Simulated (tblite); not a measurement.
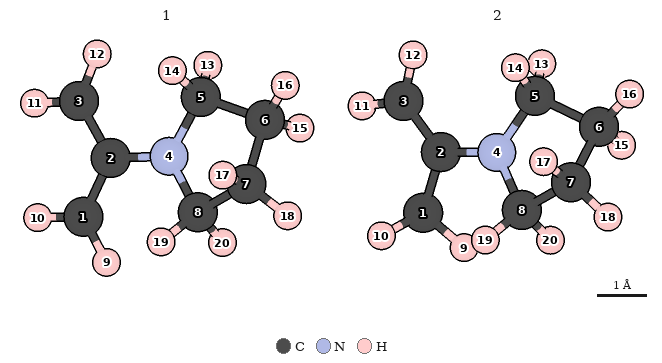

Two geometries of C7H12N (multiplicity 2), drawn at one scale. One is the start of a relaxation, the other its converged end. A ball-and-stick model, seen at a tilt.

Computed with GFN2-xTB geometry optimisation, gas phase in tblite. 

Q: Which of the two is the end point?

A: Structure 1 is the relaxed one. The energy falls by 122.3 kJ/mol in 66 geometry steps. The atom that moves furthest after the best rigid fit is H9 (0.79 Å). By element the largest moves are H 0.79 Å, C 0.50 Å, N 0.13 Å. Some distances before and after: C1–C2 1.486 → 1.389 Å, C2–C3 1.320 → 1.388 Å, C2–N4 1.427 → 1.372 Å, C1–H10 1.123 → 1.073 Å. Bond angles that change, for instance: C2–C1–H9 106.7° → 122.9°, H9–C1–H10 103.8° → 117.4°, C2–C1–H10 108.6° → 119.6°.

Run time: the GFN2-xTB geometry optimisation behind this (20 atoms in its input) needed 0.68 s of wall time on one thread of Arm Neoverse N1, with a peak memory of 0.18 GiB. The host was shared with other jobs, which can slow a run.
